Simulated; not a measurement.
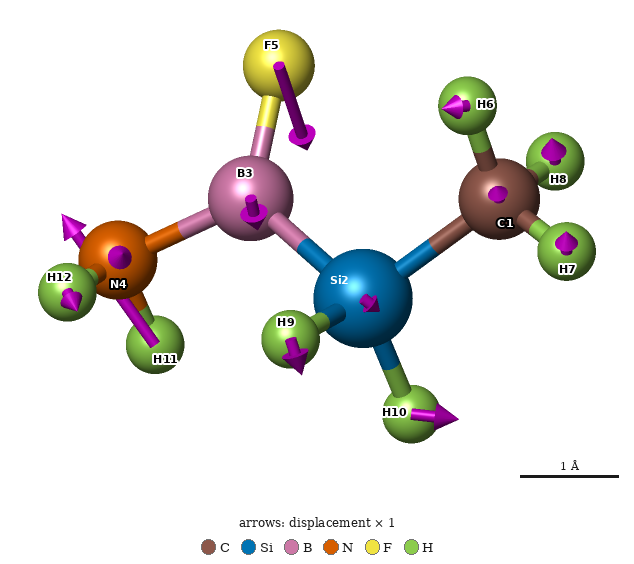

This is a relaxation of CH$_{7}$BFNSi (coarse preliminary run). The starting structure is drawn; purple arrows show the displacements, at their true length. The two geometries are superimposed by the best rigid fit.

The picture is a ball-and-stick view, seen at a tilt.

The start comes from a force field.

Computed with an electronic-structure code, RKS PBE-D4/def2-SVP. (force threshold 0.03 eV/Å; at most 200 steps)

### What did the optimiser do to the structure, and how much energy did it gain?

H11 moves most after the best rigid fit: 1.65 Å. Largest moves by element: H 1.65 Å, F 1.30 Å, B 0.45 Å, N 0.31 Å, Si 0.23 Å, C 0.21 Å. Some distances before and after: B3–N4 1.617 → 1.404 Å, Si2–B3 1.922 → 2.038 Å, C1–Si2 1.799 → 1.899 Å, Si2–H9 1.428 → 1.514 Å. Bond angles that change, for instance: B3–N4–H11 101.4° → 122.8°, B3–N4–H12 105.0° → 122.8°, H11–N4–H12 107.9° → 114.4°. Among other motions, groups turn about Si2–B3 by about 45°. After 21 geometry steps the energy has fallen by 42.2 kcal/mol. The largest force component goes from 3.8 to 0.019 eV/Å. The run took of the order of 70 core-seconds on a shared host.

Hardware used: 4 threads of Intel Xeon Platinum 8375C. The machine was shared, and the program was a development build.
